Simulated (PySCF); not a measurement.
CH6FO2Si2 (doublet)

```yaml
atoms:
  - { symbol: C, position_ang: [0.8138, 0.3391, -0.4433] }
  - { symbol: Si, position_ang: [-0.3459, -0.7704, -1.7339] }
  - { symbol: O, position_ang: [0.7996, -0.2288, 0.7920] }
  - { symbol: Si, position_ang: [-0.2336, 0.4086, 1.9909] }
  - { symbol: F, position_ang: [2.0771, 0.2323, -0.9420] }
  - { symbol: O, position_ang: [0.1658, 1.3991, -0.6811] }
  - { symbol: H, position_ang: [-1.7200, -0.7695, -1.1708] }
  - { symbol: H, position_ang: [-0.2637, -0.1541, -3.0803] }
  - { symbol: H, position_ang: [0.2511, -2.1382, -1.7153] }
  - { symbol: H, position_ang: [-1.6529, 0.2947, 1.5552] }
  - { symbol: H, position_ang: [0.0230, -0.4633, 3.1653] }
  - { symbol: H, position_ang: [0.1242, 1.8229, 2.2800] }
```

Geometry: PBE0-D3(BJ)/def2-SVP.

The calculation used UKS B3LYP, IGLO-III on C F O Si, pcH-1 on H, non-relativistic, mean-field spin-orbit, GIAO (PySCF 2.14.0, density-fitted response routines).

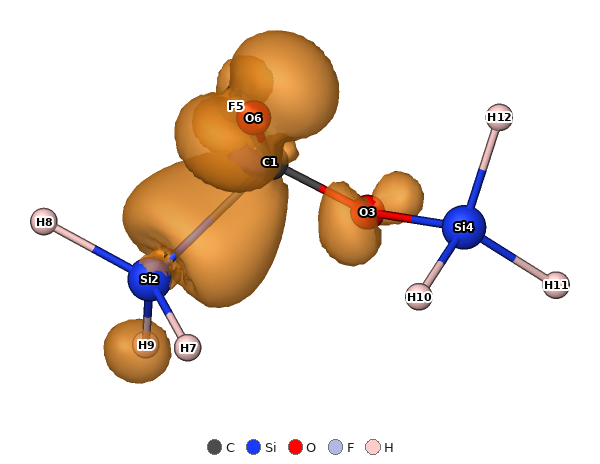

Figure 1. Isosurfaces of the spin density (α minus β) at +0.03 (orange) and −0.03 e/Å³ (purple), seen at a tilt.

Question: Which atoms carry the spin?

Answer: The unpaired spin (1 electron) lies mostly on O6 (about 0.4), Si2 (about 0.2) and C1 (about 0.2), in electrons by Hirshfeld's partition.

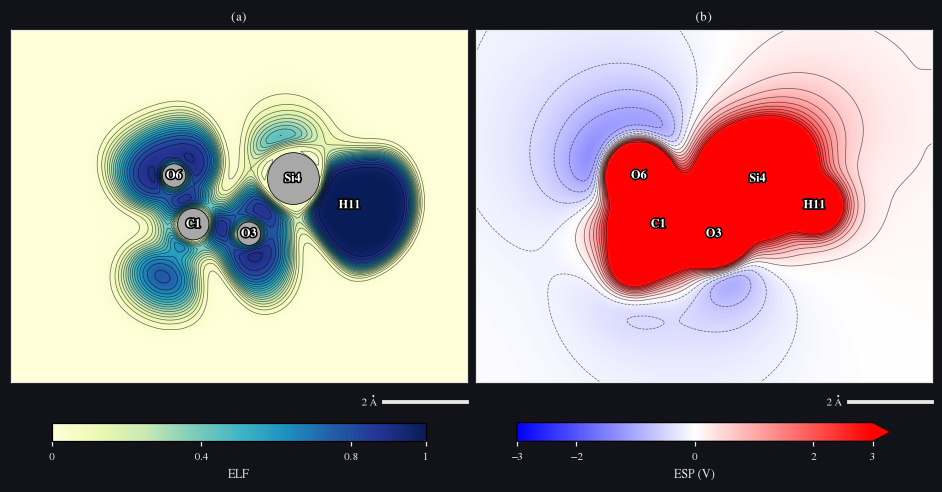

Figure 2. (a) electron localisation function; (b) molecular electrostatic potential on the plane of atoms O3, Si4 and H11. Grey discs cover the atomic cores in the ELF map.

Question: Describe what can be read from this map.

Answer:
- The section cuts through C, O, Si and H sites.
- C–O (1.26 Å): the ELF peaks at about 0.90 between the atoms; a short, strongly polar bond.
- Si–O (1.71 Å): the ELF peaks at about 0.90 between the atoms; a polar covalent bond.
- Si–H (1.49 Å): the ELF climbs to about 1 towards the hydrogen, as it does in any bond to H.
- C–O (1.36 Å): the ELF peaks at about 0.90 between the atoms; a shared but strongly polarised pair.
- The ELF also peaks beside O3 and O6, away from the bonds: non-bonding electrons, paired or unpaired.
- In this plane, outside the dense part of the molecule, the potential is most negative (−1.3 V) near O6.

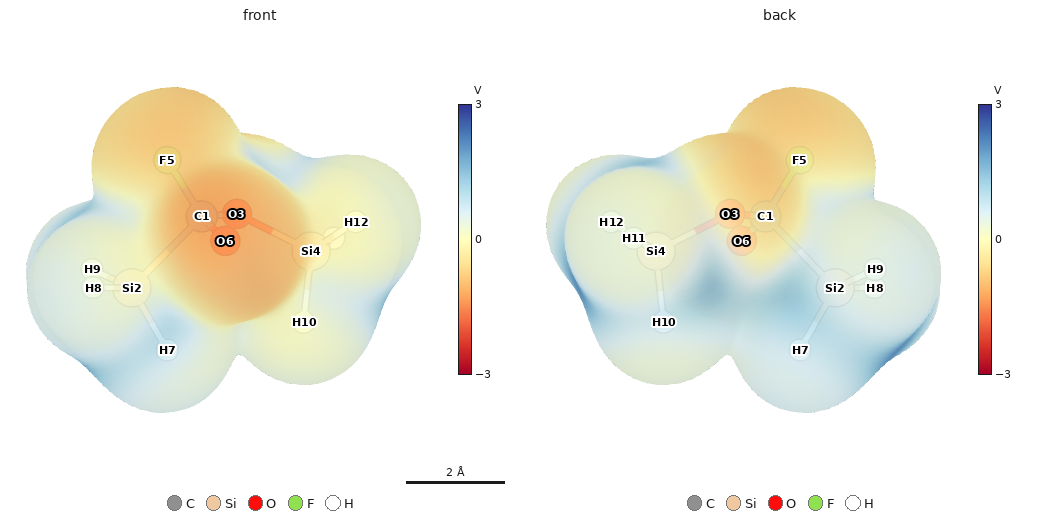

Figure 3. The molecular electrostatic potential painted on the density surface at 0.002 e/bohr³, seen from the front and from behind; red is negative and blue positive.

Question: Which sites attract a positive test charge, and which a negative one?

Answer: A positive charge is drawn to the negative regions and a negative charge to the positive ones. The most negative region (about −1.3 V, or −30 kcal/mol for a unit charge) lies over O6, the most positive (about +2.0 V, or +46 kcal/mol for a unit charge) over Si2 and Si4. O6 is a likely acceptor of a hydrogen bond.

Run time: the PySCF run behind this (12 atoms in its input) took 77 s of wall time on one thread of Arm Neoverse V2, with a peak memory of 1 GiB. The host was shared with other jobs.
